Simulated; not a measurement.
## Single-point calculation of Gd$_{2}$Mg$_{2}$H$_{2}$O (part 1 of 2)

Gd$_{2}$Mg$_{2}$H$_{2}$O (slab, 7 atoms in the cell), computed with DFT, PBE, plane waves, PAW, Ueff = 4 eV on Gd f, spin-polarised.

Figures and captions count atoms from 1; the log counts them from 0 in places.

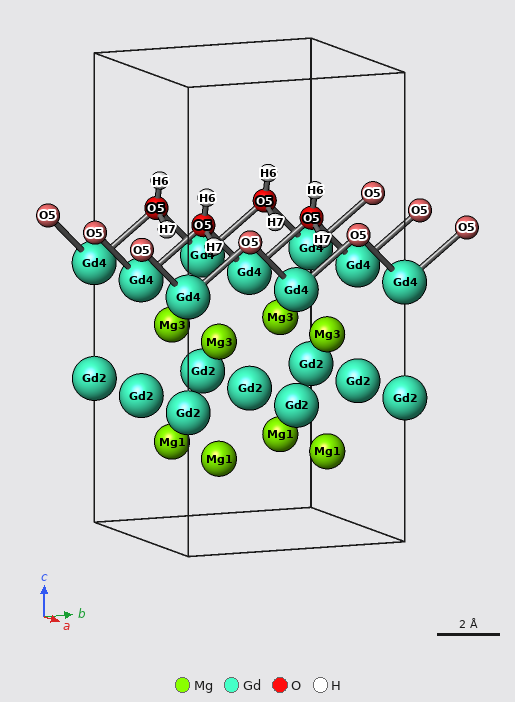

*The input geometry (ball-and-stick view of the 2 × 2 repeat of the cell, with the vacuum cut short, seen slightly off an axis; neighbours outside the cell are drawn fainter; atoms are numbered from 1 in the order of the input).*

## Input file
```yaml
crystal:
  lattice:
    - [3.8339991954, 0.0, 0.0]
    - [0.0, 3.8339991954, 0.0]
    - [0.0, 0.0, 25.130998793]
  atoms:
    - { symbol: Mg, position: [0.5, 0.5, 0.3382277031] }
    - { symbol: Gd, position: [0.0, 0.0, 0.4145079821], spin: 7.9 }
    - { symbol: Mg, position: [0.4986450738, 0.5002275459, 0.4914189899] }
    - { symbol: Gd, position: [-0.0055355449, 0.0003390333, 0.5658829568], spin: 7.79 }
    - { symbol: O, position: [0.163081017, 0.5021531258, 0.636363746] }
    - { symbol: H, position: [0.2333915356, 0.5030610905, 0.673911603] }
    - { symbol: H, position: [0.3910430284, 0.5003277147, 0.613486894] }
basis:
  ecutwfc: "22.0 Ry"
kpoints:
  mp_grid: { grid: [8, 8, 1] }
hamiltonian:
  xc: pbe
  hubbard: { sites: [{ species: Gd, l: f, u_eff: 4.0 }], double_counting: fll }
scf:
  occupations: { method: gaussian, width: 0.1 }
  lower_state_search: "off"
  convergence: { dr2_threshold: 1.0e-09 }
output:
  forces: true
  eigenvalues: true
magnetization:
  spin_polarized: true
efield:
  axis: 3
  dipole_correction: true
  ramp_width: 0.04
```

Run as:
```bash
dft run input.yaml --threads 8 --pin off --max-ram 14336MiB --backend cpu --events-out ev --progress --plain --runs-dir out
```

## The program's output
```
Warning: basis.ecutwfc = 299.325248705868 eV is below the records' recommended 420 eV, and the density's cutoff is lower with it unless basis.ecutrho_ratio is high enough to keep the records' density cutoff: compare with a run at a higher cutoff
Mg: projections on atomic orbitals take those of the free atom [He] 2s2 2p6 3s2, of charge +0.00 (hamiltonian.pseudopotentials.projection_atoms); the dataset's partial waves leave at most 2.0e-8 of an orbital's norm unspanned inside its sphere
Gd: projections on atomic orbitals take those of the free atom [Kr 4d10] 4f7 5s2 5p6 5d1 6s2, of charge +0.00 (hamiltonian.pseudopotentials.projection_atoms); the dataset's partial waves leave at most 2.5e-4 of an orbital's norm unspanned inside its sphere
O: projections on atomic orbitals take those of the free atom [He] 2s2 2p4, of charge +0.00 (hamiltonian.pseudopotentials.projection_atoms); the dataset's partial waves leave at most 1.9e-8 of an orbital's norm unspanned inside its sphere
H: projections on atomic orbitals take those of the free atom 1s1, of charge +0.00 (hamiltonian.pseudopotentials.projection_atoms); the dataset's partial waves leave at most 1.2e-11 of an orbital's norm unspanned inside its sphere
Engine: dft, aarch64-unknown-linux-gnu
Pseudopotentials: kind: paw
Pseudopotential: Mg, paw, valence charge 10, recommended cutoff 420 eV (normal), Mg.paw
Pseudopotential: Gd, paw, valence charge 18, recommended cutoff 420 eV (normal), Gd.paw
Pseudopotential: O, paw, valence charge 6, recommended cutoff 420 eV (normal), O.paw
Pseudopotential: H, paw, valence charge 1, recommended cutoff 420 eV (normal), H.paw
Functional definition: PBE
  parameter kappa = 0.804
  parameter beta = 0.06672455060314922
  exchange = pbe_x(kappa = kappa, mu = beta*pi^2/3)
  correlation = pbe_c(beta = beta)
Crystal: 7 atoms, lattice volume = 369.414 Å³
Basis set: ecut = 299.325248705868 eV, 4359 PW (Γ), exchange–correlation on 48×48×288 points (8 copies of the dense FFT grid, shifted against one another)
Bands: 48, of which v1, the nominal top of the filled ones, is band 32 counted from 1 (31 counted from 0)
Symmetry: 1 space group operations
k-points: 34 of 64 (time reversal used)
Non-local potential: Mg, projectors of the file, l = 0: 3, l = 1: 2, l = 2: 1
Non-local potential: Gd, projectors of the file, l = 0: 3, l = 1: 2, l = 2: 2, l = 3: 3
Non-local potential: O, projectors of the file, l = 0: 2, l = 1: 2, l = 2: 1
Non-local potential: H, projectors of the file, l = 0: 2, l = 1: 1
PAW form: soft (Blöchl's): semilocal exchange-correlation on the pseudo side does not see the compensation charge
PAW one-centre angular grid: Mg, 110 points (default); XC on 64 Gauss nodes
PAW one-centre angular grid: Gd, 590 points (default); XC on 64 Gauss nodes
PAW one-centre angular grid: O, 110 points (default); XC on 64 Gauss nodes
PAW one-centre angular grid: H, 110 points (default); XC on 64 Gauss nodes
Initial density: superposition of atomic densities (neutral atoms: chi_scale 0, normalization atom)
Starting moments: Σ|m| = 15.69 μB on 2 of 7 sites
Initial wavefunctions: pseudopotential atomic-orbital guess
Functional: x = pbe(κ = 0.804, μ = 0.2195149727645171), c = pbe(β = 0.06672455060314922)
```

Run time: the run behind this (7 atoms in its input) needed 29 s of wall time on 8 threads of Arm Neoverse N1, with a peak memory of 1.2 GiB. The host was shared with other jobs. The program was a development build.
